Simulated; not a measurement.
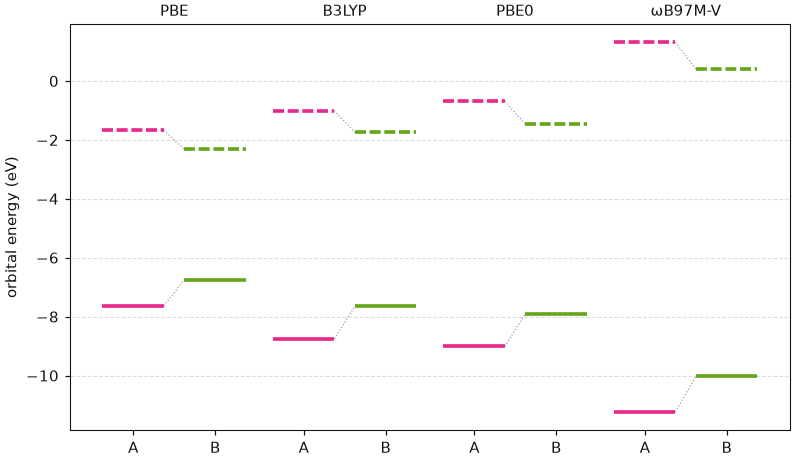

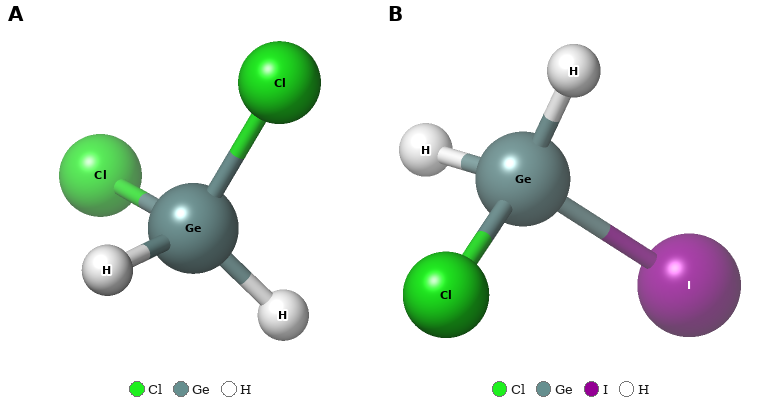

One change: A, GeH₂Cl₂ (SMILES [Cl][GeH2][Cl]), becomes B, GeH₂ICl (SMILES [Cl][GeH2][I]). Cl on Ge is replaced by I. HOMO (solid) and LUMO (dashed) computed in def2-TZVPP at PBE0-D4/def2-TZVP geometries, both minima by their frequencies, gas phase. Empty levels above zero depend strongly on the basis.

What does the change do to HOMO and LUMO?

Answer. PBE: the HOMO rises by 0.88 eV, the LUMO falls by 0.65 eV, and the separation goes from 5.96 to 4.42 eV. B3LYP: the HOMO rises by 1.11 eV, the LUMO falls by 0.74 eV, and the separation goes from 7.75 to 5.90 eV. PBE0: the HOMO rises by 1.11 eV, the LUMO falls by 0.78 eV, and the separation goes from 8.32 to 6.43 eV. ωB97M-V: the HOMO rises by 1.21 eV, the LUMO falls by 0.91 eV, and the separation goes from 12.55 to 10.43 eV.

Do the functionals agree on the effect?

Answer. They agree on the direction for both levels; the HOMO shift lies between 0.88 and 1.21 eV and the LUMO shift between −0.91 and −0.65 eV, while the separations themselves differ by up to 6.6 eV between functionals.

Known limits of this run: core potentials past krypton; spin-orbit coupling is left out, and with I it can shift these values.
